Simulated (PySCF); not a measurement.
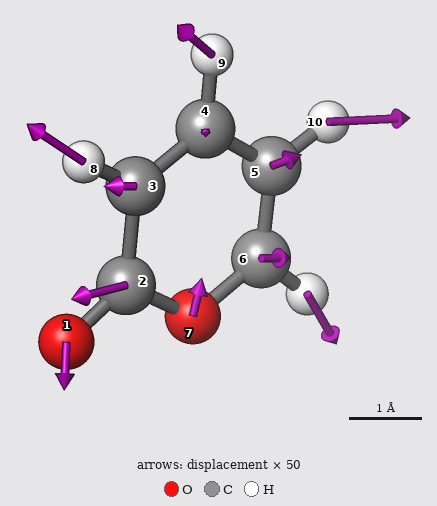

A relaxation of C5H4O2. The starting structure is drawn; purple arrows show the displacements, magnified 50 times. The two geometries are superimposed by the best rigid fit.

A ball-and-stick model, seen from a free direction.

The start comes from GFN2-xTB.

These are results of PBE0-D3(BJ)/def2-SVP geometry optimisation, gas phase in PySCF, not measurements. 

**Atoms of which element are displaced furthest, and by how much?**

Hydrogen: up to 0.028 Å, against 0.020 Å for carbon.

**Describe the change and its energy.**

An H atom moves most after the best rigid fit: 0.028 Å. By element the largest moves are H 0.028 Å, C 0.020 Å, O 0.014 Å. Near-neighbour distances that change, for instance: C–O 1.386 → 1.401 Å, C–H 1.080 → 1.093 Å, C–O 1.204 → 1.196 Å, C–C 1.351 → 1.358 Å. Over 5 geometry steps the energy falls by 0.026 eV. The largest force component goes from 0.81 to 0.015 eV/Å. The run took of the order of 30 core-seconds on a shared host.
